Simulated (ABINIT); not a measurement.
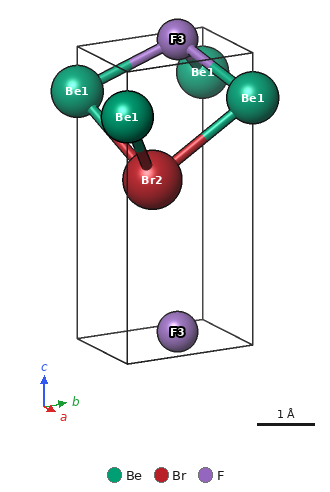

**Figure 1.** The structure as given in the input (ball-and-stick view of the cell of the calculation, seen slightly off an axis; atoms are numbered from 1 in the order of the input). An atom can appear more than once, as a periodic image. Near neighbours in the periodic cell (some may lie outside the picture): Be has 3 Br at 2.30 Å and 3 F at 2.02 Å; Br has 3 Be at 2.30 Å; F has 3 Be at 2.02 Å.

## BeBrF: berry calculation

BeBrF (P3m1, 3 atoms in the cell), computed with Kohn-Sham DFT of a periodic cell, PBEsol, JTH PAW PBE v2.0, no spin polarisation (ABINIT 10.8.3).

The structure was built on a prototype by a generator; it need not be a known phase.

## Input file
```
pp_dirpath "./"
pseudos "Be.GGA_PBE-JTH.xml, Br.GGA_PBE-JTH.xml, F.GGA_PBE-JTH.xml"

acell 6.0048882199 6.0048906566 9.8141603474
rprim
     1.0000000000     0.0000000000     0.0000000000
    -0.4999982236     0.8660264294     0.0000000000
     0.0000000000     0.0000000000     1.0000000000
ntypat 3
znucl 4 35 9
natom 3
typat 1 2 3
xred
            0.0            0.0   0.8460300000
   0.6666700000   0.3333300000   0.5797700000
   0.3333300000   0.6666700000   0.0093100000

ecut 19.0
pawecutdg 38.0
pawxcdev 0

kptopt 3
ngkpt 8 8 4
nshiftk 1
shiftk 0.0 0.0 0.0
istwfk *1

ixc -116133

nband 9
occopt 1

nstep 80
diemac 6.0
tolvrs 1.0e-11

iomode 3
prteig 0
prtebands 0
prtwf 0
prtden 0

berryopt -1
rfdir 1 1 1
```

Hardware: 1 thread of Intel Xeon (Granite Rapids), 32 GiB of memory available, shared host.

Launch command:
```bash
abinit run.abi > log 2>&1
```

## Output
```
.Version 10.8.3 of ABINIT
 Symmetries : space group Cm (#  8); Bravais mC (1-face-center monocl.)
================================================================================
 Values of the parameters that define the memory need of the present run
     intxc =       0    ionmov =       0      iscf =      17    lmnmax =       8
     lnmax =       4     mgfft =      40  mpssoang =       2    mqgrid =    3001
     natom =       3  nloc_mem =       2    nspden =       1   nspinor =       1
    nsppol =       1      nsym =       2    n1xccc =       1    ntypat =       3
    occopt =       1   xclevel =       2
       mpw =        1244          nfft =       23040          nkpt =         256
 PAW method is used; the additional fine FFT grid is defined by:
   mgfftf=        60    nfftf =     77760
================================================================================
================================================================================

--------------------------------------------------------------------------------
------------- Echo of variables that govern the present computation ------------
--------------------------------------------------------------------------------
 -outvars: echo values of preprocessed input variables --------
            acell      6.0048894383E+00  6.0048894383E+00  9.8141603474E+00 Bohr
              amu      9.01218200E+00  7.99040000E+01  1.89984032E+01
         berryopt          -1
           diemac      6.00000000E+00
             ecut      1.90000000E+01 Hartree
                       outvar_i_n : Printing only first  50 k-points.
              ixc     -116133
                       outvar_i_n : Printing only first  50 k-points.
           kptopt           3
         kptrlatt        8    0    0      0    8    0      0    0    4
          kptrlen      3.92566414E+01
            natom           3
            nband           9
            ngfft          24      24      40
          ngfftdg          36      36      60
             nkpt         256
            nstep          80
             nsym           2
           ntypat           3
        pawecutdg      3.80000000E+01 Hartree
         pawxcdev           0
           prtden           0
        prtebands           0
           prteig           0
            prtwf           0
            rprim      1.0000000000E+00 -1.1714382177E-07  0.0000000000E+00
                      -4.9999812214E-01  8.6602648796E-01  0.0000000000E+00
                       0.0000000000E+00  0.0000000000E+00  1.0000000000E+00
          spgroup           8
           tolvrs      1.00000000E-11
            typat      1  2  3
           useylm           1
                       outvars : Printing only first  50 k-points.
           xangst      0.0000000000E+00  0.0000000000E+00  4.3937975799E+00
                       1.5888431986E+00  9.1730045406E-01  3.0109949091E+00
                      -1.1910121246E-05  1.8346287997E+00  4.8350833267E-02
            xcart      0.0000000000E+00  0.0000000000E+00  8.3030740787E+00
                       3.0024785023E+00  1.7334466333E+00  5.6899557446E+00
                      -2.2506867282E-05  3.4669459741E+00  9.1369832834E-02
             xred      0.0000000000E+00  0.0000000000E+00  8.4603000000E-01
                       6.6667000000E-01  3.3333000000E-01  5.7977000000E-01
                       3.3333000000E-01  6.6667000000E-01  9.3100000000E-03
            znucl        4.00000   35.00000    9.00000

================================================================================

 chkinp: Checking input parameters for consistency.

================================================================================
== DATASET  1 ==================================================================

--- !DatasetInfo
iteration_state: {dtset: 1, }
dimensions: {natom: 3, nkpt: 256, mband: 9, nsppol: 1, nspinor: 1, nspden: 1, mpw: 1244, }
cutoff_energies: {ecut:  19.0, pawecutdg:  38.0, }
electrons: {nelect:   1.80000000E+01, charge:   0.00000000E+00, occopt:   1.00000000E+00, tsmear:   1.00000000E-02, }
meta: {optdriver: 0, ionmov: 0, optcell: 0, iscf: 17, paral_kgb: 0, }
...

 Real(R)+Recip(G) space primitive vectors, cartesian coordinates (Bohr,Bohr^-1):
 R(1)=  6.0048894 -0.0000007  0.0000000  G(1)=  0.1665310  0.0961462  0.0000000
 R(2)= -3.0024334  5.2003933  0.0000000  G(2)=  0.0000000  0.1922932  0.0000000
 R(3)=  0.0000000  0.0000000  9.8141603  G(3)=  0.0000000  0.0000000  0.1018936
 Unit cell volume ucvol=  3.0647449E+02 bohr^3
 Angles (23,13,12)=  9.00000000E+01  9.00000000E+01  1.19999882E+02 degrees

 Coarse grid specifications (used for wave-functions):

 getcut: wavevector=  0.0000  0.0000  0.0000  ngfft=  24  24  40
         ecut(hartree)=     19.000   => boxcut(ratio)=   2.03687

 Fine grid specifications (used for densities):

 getcut: wavevector=  0.0000  0.0000  0.0000  ngfft=  36  36  60
         ecut(hartree)=     38.000   => boxcut(ratio)=   2.16043

--- Pseudopotential description ------------------------------------------------
- pspini: atom type   1  psp file is ./Be.GGA_PBE-JTH.xml
 Pseudopotential format is: paw10
 basis_size (lnmax)=  4 (lmn_size=  8), orbitals=   0   0   1   1
 Spheres core radius: rc_sph= 1.60727588
 Shapefunction is SIN type: shapef(r)=[sin(pi*r/rshp)/(pi*r/rshp)]**2
 Radius for shape functions =  1.40108027
 Compensation charge density is not taken into account in XC energy/potential

- pspini: atom type   2  psp file is ./Br.GGA_PBE-JTH.xml
 Pseudopotential format is: paw10
 basis_size (lnmax)=  4 (lmn_size=  8), orbitals=   0   0   1   1
 Spheres core radius: rc_sph= 2.20918964
 Shapefunction is BESSEL type: shapef(r,l)=aa(1,l)*jl(q(1,l)*r)+aa(2,l)*jl(q(2,l)*r)
 Radius for shape functions =  2.00422552
 Compensation charge density is not taken into account in XC energy/potential

- pspini: atom type   3  psp file is ./F.GGA_PBE-JTH.xml
 Pseudopotential format is: paw10
 basis_size (lnmax)=  4 (lmn_size=  8), orbitals=   0   0   1   1
 Spheres core radius: rc_sph= 1.40288605
 Shapefunction is SIN type: shapef(r)=[sin(pi*r/rshp)/(pi*r/rshp)]**2
 Radius for shape functions =  1.20455331
 Compensation charge density is not taken into account in XC energy/potential

   7.14523890E+02                                ecore*ucvol(ha*bohr**3)
--------------------------------------------------------------------------------

  initberry: for direction 1, nkstr =   8, nstr =     32
  initberry: for direction 2, nkstr =   8, nstr =     32
  initberry: for direction 3, nkstr =   4, nstr =     64

================================================================================

--- !BeginCycle
iteration_state: {dtset: 1, }
solver: {iscf: 17, nstep: 80, nline: 4, wfoptalg: 10, }
tolerances: {tolvrs: 1.00E-11, }
...

     iter   Etot(hartree)      deltaE(h)  residm     nres2
 ETOT  1  -52.627845092221    -5.263E+01 5.211E-01 5.212E+00
 ETOT  2  -52.678194817551    -5.035E-02 1.919E-04 3.874E+00
 ETOT  3  -52.673457693914     4.737E-03 3.933E-04 2.682E-01
 ETOT  4  -52.673772047709    -3.144E-04 3.526E-05 3.052E-02
 ETOT  5  -52.673705352471     6.670E-05 4.656E-06 7.159E-03
 ETOT  6  -52.673714378222    -9.026E-06 3.018E-06 2.275E-03
 ETOT  7  -52.673709245062     5.133E-06 9.144E-07 2.170E-04
 ETOT  8  -52.673709819447    -5.744E-07 2.029E-07 7.716E-05
 ETOT  9  -52.673709791562     2.788E-08 2.651E-09 3.967E-05
 ETOT 10  -52.673709720131     7.143E-08 8.672E-09 7.539E-07
 ETOT 11  -52.673709725294    -5.163E-09 9.380E-11 3.242E-07
 ETOT 12  -52.673709724534     7.605E-10 8.804E-11 6.395E-08
 ETOT 13  -52.673709724561    -2.683E-11 4.953E-11 1.830E-08
 ETOT 14  -52.673709724513     4.769E-11 8.280E-12 1.860E-09
 ETOT 15  -52.673709724516    -2.508E-12 7.012E-13 3.821E-10
 ETOT 16  -52.673709724515     8.242E-13 1.681E-13 6.415E-11
 ETOT 17  -52.673709724515    -9.237E-14 3.206E-14 8.718E-12

 At SCF step   17       nres2   =  8.72E-12 < tolvrs=  1.00E-11 =>converged.

 Computing the polarization (Berry phase) for reciprocal vector:
  0.12500  0.00000  0.00000 (in reduced coordinates)
  0.02082  0.01202  0.00000 (in cartesian coordinates - atomic units)
 Number of strings:    32
 Number of k points in string:    8

 Summary of the results
 Electronic Berry phase    -3.655465360E-04
            Ionic phase    -1.000000000E+00
            Total phase    -1.000365547E+00
    Remapping in [-1,1]     9.996344535E-01

           Polarization     1.696223404E-02 (a.u. of charge)/bohr^2
           Polarization     9.704902566E-01 C/m^2

 Computing the polarization (Berry phase) for reciprocal vector:
  0.00000  0.12500  0.00000 (in reduced coordinates)
  0.00000  0.02404  0.00000 (in cartesian coordinates - atomic units)
 Number of strings:    32
 Number of k points in string:    8

 Summary of the results
 Electronic Berry phase     3.655699173E-04
            Ionic phase    -1.000000000E+00
            Total phase    -9.996344301E-01
    Remapping in [-1,1]    -9.996344301E-01

           Polarization    -1.696223364E-02 (a.u. of charge)/bohr^2
           Polarization    -9.704902339E-01 C/m^2

 Computing the polarization (Berry phase) for reciprocal vector:
  0.00000  0.00000  0.25000 (in reduced coordinates)
  0.00000  0.00000  0.02547 (in cartesian coordinates - atomic units)
 Number of strings:    64
 Number of k points in string:    4

 Summary of the results
 Electronic Berry phase    -5.290341744E-01
            Ionic phase    -4.923200000E-01
            Total phase    -1.021354174E+00
    Remapping in [-1,1]     9.786458256E-01

           Polarization     3.133894489E-02 (a.u. of charge)/bohr^2
           Polarization     1.793050408E+00 C/m^2

 Polarization in cartesian coordinates (a.u.):
 (the sum of the electronic and ionic Berry phase has been folded into [-1, 1])
     Electronic berry phase:       -0.107436867E-04   0.620315129E-05  -0.169411368E-01
     ...includes PAW on-site term:  0.536252067E-09  -0.309606093E-09   0.656863119E-04
     Ionic:                        -0.979675674E-02  -0.169684356E-01  -0.157654475E-01
     Total:                         0.293793794E-01  -0.169622371E-01   0.313389449E-01

 Polarization in cartesian coordinates (C/m^2):
 (the sum of the electronic and ionic Berry phase has been folded into [-1, 1])
     Electronic berry phase:       -0.614697526E-03   0.354911852E-03  -0.969283185E+00
     ...includes PAW on-site term:  0.306815367E-07  -0.177140402E-07   0.375822698E-02
     Ionic:                        -0.560519148E+00  -0.970845080E+00  -0.902016392E+00
     Total:                         0.168093432E+01  -0.970490431E+00   0.179305041E+01

 Cartesian components of stress tensor (hartree/bohr^3)
  sigma(1 1)=  5.93378774E-05  sigma(3 2)=  4.44574230E-09
  sigma(2 2)=  5.93263112E-05  sigma(3 1)= -7.70023122E-09
  sigma(3 3)=  3.62223410E-05  sigma(2 1)= -1.00167249E-08

--- !ResultsGS
iteration_state: {dtset: 1, }
comment   : Summary of ground state results
lattice_vectors:
- [  6.0048894,  -0.0000007,   0.0000000, ]
- [ -3.0024334,   5.2003933,   0.0000000, ]
- [  0.0000000,   0.0000000,   9.8141603, ]
lattice_lengths: [   6.00489,    6.00489,    9.81416, ]
lattice_angles: [ 90.000,  90.000, 120.000, ] # degrees, (23, 13, 12)
lattice_volume:   3.0647449E+02
convergence: {deltae: -9.237E-14, res2:  8.718E-12, residm:  3.206E-14, diffor: null, }
etotal    :  -5.26737097E+01
entropy   :   0.00000000E+00
fermie    :   4.77524930E-02
cartesian_stress_tensor: # hartree/bohr^3
- [  5.93378774E-05,  -1.00167249E-08,  -7.70023122E-09, ]
- [ -1.00167249E-08,   5.93263112E-05,   4.44574230E-09, ]
- [ -7.70023122E-09,   4.44574230E-09,   3.62223410E-05, ]
pressure_GPa:  -1.5190E+00
xred      :
- [  0.0000E+00,   0.0000E+00,   8.4603E-01, Be]
- [  6.6667E-01,   3.3333E-01,   5.7977E-01, Br]
- [  3.3333E-01,   6.6667E-01,   9.3100E-03,  F]
cartesian_forces: # hartree/bohr
- [  1.49542821E-06,  -8.63388159E-07,   5.18892429E-04, ]
- [ -1.12197047E-06,   6.47771665E-07,   2.27883567E-03, ]
- [ -3.73457737E-07,   2.15616494E-07,  -2.79772810E-03, ]
force_length_stats: {min:   5.18895303E-04, max:   2.79772813E-03, mean:   1.86515316E-03, }
...

 Integrated electronic density in atomic spheres:
 ------------------------------------------------
 Atom  Sphere_radius  Integrated_density
    1        1.60728          2.38822512
    2        2.20919          5.05218254
    3        1.40289          5.62427385

================================================================================

 ----iterations are completed or convergence reached----

 Mean square residual over all n,k,spin=   13.369E-15; max=  32.060E-15
 reduced coordinates (array xred) for    3 atoms
       0.000000000000      0.000000000000      0.846030000000
       0.666670000000      0.333330000000      0.579770000000
       0.333330000000      0.666670000000      0.009310000000
 rms dE/dt=  1.1929E-02; max dE/dt=  2.6977E-02; dE/dt below (all hartree)
    1      -0.000008528759      0.000008528759     -0.005572470045
    2       0.000007188432     -0.000007188432     -0.022844835193
    3       0.000002693695     -0.000002693695      0.026977375621

 cartesian coordinates (angstrom) at end:
    1      0.00000000000000     0.00000000000000     4.39379757991238
    2      1.58884319857744     0.91730045405872     3.01099490905264
    3     -0.00001191012125     1.83462879965956     0.04835083326712

 cartesian forces (hartree/bohr) at end:
    1      0.00000149542821    -0.00000086338816     0.00051889242949
    2     -0.00000112197047     0.00000064777167     0.00227883566829
    3     -0.00000037345774     0.00000021561649    -0.00279772809777
 frms,max,avg= 1.2151648E-03 2.7977281E-03  -7.513E-08  4.337E-08  4.891E-05 h/b

 cartesian forces (eV/Angstrom) at end:
    1      0.00007689801048    -0.00004439720422     0.02668252154017
    2     -0.00005769404150     0.00003330975830     0.11718244158150
    3     -0.00001920396898     0.00001108744592    -0.14386496312167
 frms,max,avg= 6.2486285E-02 1.4386496E-01  -3.863E-06  2.230E-06  2.515E-03 e/A
 length scales=  6.004889438284  6.004889438284  9.814160347400 bohr
              =  3.177650642576  3.177650642576  5.193429996469 angstroms
 Fermi (or HOMO) energy (hartree) =   0.04775   Average Vxc (hartree)=  -0.35326
 Eigenvalues (hartree) for nkpt= 256  k points:
 kpt#   1, nband=  9, wtk=  0.00391, kpt=  0.0000  0.0000  0.0000 (reduced coord)
  -3.65550   -0.80482   -0.54091   -0.17449   -0.11418   -0.11418   -0.03814    0.04742
   0.04743
 prteigrs : prtvol=0 or 1, do not print more k-points.

--- !EnergyTerms
iteration_state     : {dtset: 1, }
comment             : Components of total free energy in Hartree
kinetic             :  1.63020402628388E+01
hartree             :  1.34826893359233E+01
xc                  : -1.02945835692164E+01
Ewald energy        : -3.10947836886319E+01
psp_core            :  2.33143025056698E+00
local_psp           : -3.99742649153589E+01
PAW spherical_terms : -3.42623712058186E+00
total_energy        : -5.26737094444599E+01
total_energy_eV     : -1.43332465270178E+03
...

--- !EnergyTermsDC
iteration_state     : {dtset: 1, }
comment             : '"Double-counting" decomposition of free energy'
band_energy         : -1.11162741183353E+01
Ewald energy        : -3.10947836886319E+01
psp_core            :  2.33143025056698E+00
xc_dc               : -1.38524566877071E+01
PAW spherical_terms :  1.05837451959247E+00
total_energy_dc     : -5.26737097245148E+01
total_energy_dc_eV  : -1.43332466032246E+03
...

--- !EnergyTermsWithPAWCore
iteration_state     : {dtset: 1, }
comment             : 'Components of total free energy, including PAW core contributions'
Total energy        : -2.71912142115713E+03
Total energy DC     : -2.71912142143719E+03
Total energy (eV)   : -7.39910632408275E+04
Total energy DC (eV): -7.39910632484482E+04
...

 Cartesian components of stress tensor (hartree/bohr^3)
  sigma(1 1)=  5.93378774E-05  sigma(3 2)=  4.44574230E-09
  sigma(2 2)=  5.93263112E-05  sigma(3 1)= -7.70023122E-09
  sigma(3 3)=  3.62223410E-05  sigma(2 1)= -1.00167249E-08

-Cartesian components of stress tensor (GPa)         [Pressure= -1.5190E+00 GPa]
- sigma(1 1)=  1.74578063E+00  sigma(3 2)=  1.30798254E-04
- sigma(2 2)=  1.74544034E+00  sigma(3 1)= -2.26548624E-04
- sigma(3 3)=  1.06569806E+00  sigma(2 1)= -2.94702221E-04

== END DATASET(S) ==============================================================
================================================================================

 -outvars: echo values of variables after computation  --------
            acell      6.0048894383E+00  6.0048894383E+00  9.8141603474E+00 Bohr
           etotal     -5.2673709725E+01
            fcart      1.4954282121E-06 -8.6338815936E-07  5.1889242949E-04
                      -1.1219704748E-06  6.4777166518E-07  2.2788356683E-03
                      -3.7345773729E-07  2.1561649418E-07 -2.7977280978E-03
            rprim      1.0000000000E+00 -1.1714382177E-07  0.0000000000E+00
                      -4.9999812214E-01  8.6602648796E-01  0.0000000000E+00
                       0.0000000000E+00  0.0000000000E+00  1.0000000000E+00
           strten      5.9337877407E-05  5.9326311150E-05  3.6222340978E-05
                       4.4457423021E-09 -7.7002312231E-09 -1.0016724883E-08
           xangst      0.0000000000E+00  0.0000000000E+00  4.3937975799E+00
                       1.5888431986E+00  9.1730045406E-01  3.0109949091E+00
                      -1.1910121246E-05  1.8346287997E+00  4.8350833267E-02
             xred      0.0000000000E+00  0.0000000000E+00  8.4603000000E-01
                       6.6667000000E-01  3.3333000000E-01  5.7977000000E-01
                       3.3333000000E-01  6.6667000000E-01  9.3100000000E-03
 Calculation completed.
```

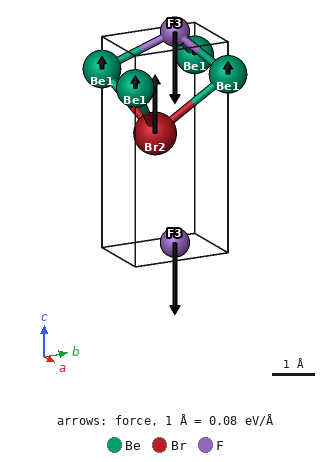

**Figure 2.** Forces on the atoms as black arrows (ball-and-stick view of the cell of the calculation, seen slightly off an axis; atoms are numbered from 1 in the order of the input). The largest act on F3 (0.14 eV/Å); Br2 (0.12 eV/Å). The geometry is not a stationary point of this energy.

## Key numbers

```json
{"quantity": "outcome", "value": "converged"}
{"quantity": "space group (tolerance 0.01 Å)", "value": "P3m1 (156)"}
{"quantity": "electrons treated", "value": "18"}
{"quantity": "free energy", "value": "−1433.3247 eV"}
{"quantity": "Fermi energy", "value": "1.299 eV"}
{"quantity": "pressure", "value": "−1.52 GPa"}
{"quantity": "largest force (length of the vector)", "value": "0.144 eV/Å"}
{"quantity": "wall time", "value": "68 s"}
{"quantity": "peak memory", "value": "0.19 GiB"}
```

## Notes

Points of doubt noted for this run: cutoff too low for stress.
